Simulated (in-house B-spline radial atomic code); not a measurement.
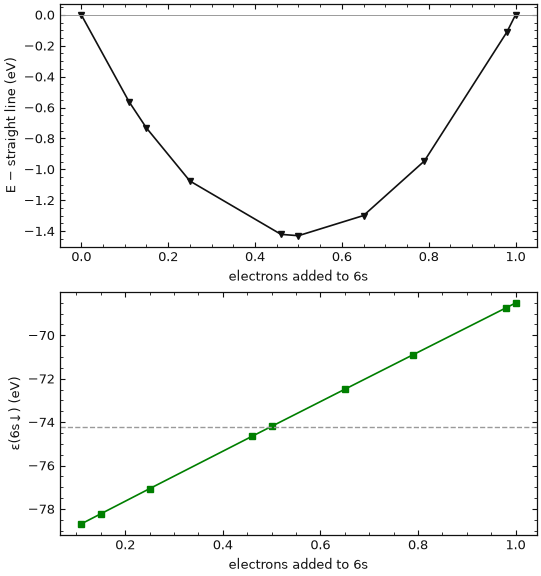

The occupation of the 6s shell is varied from At⁶⁺ ([Xe] 4f14 5d10 6s1 (high spin)) to At⁵⁺ ([Xe] 4f14 5d10 6s2), with spherical fractional occupations. The plot shows the total energy less the straight line between the end points, and the eigenvalue of 6s↓ (the dashed line is minus the energy to take the whole electron out). The values are computed.

### Was this Hartree-Fock or a semilocal functional, and how does the plot tell?

It was a semilocal functional (LDA, GGA or meta-GGA): scalar-relativistic (spin-free one-electron X2C) revTPSS, spin-polarised, spherical fractional occupations, Fermi nucleus, basis-set limit, computed with an in-house B-spline radial code. The curve is convex (below the straight line), with the largest deviation among the points computed, −1.43 eV, at 0.5. The end points differ by 74.2 eV, the energy to take the electron out. The eigenvalue, which is the slope of the energy (Janak's theorem), moves from −78.7 eV at 0.11 to −68.5 eV at 1; for a straight line it would stay constant, and a parabola would sag by an eighth of this change, scaled to a whole electron, 1.43 eV. Convexity is the delocalisation error: fractional charges are too low in energy. For an s shell Hartree-Fock would as a rule bend the other way.

Cost: 10 timed runs behind this took 0.29 to 0.3 s of wall time each (median 0.3 s), on one thread (processor not recorded).
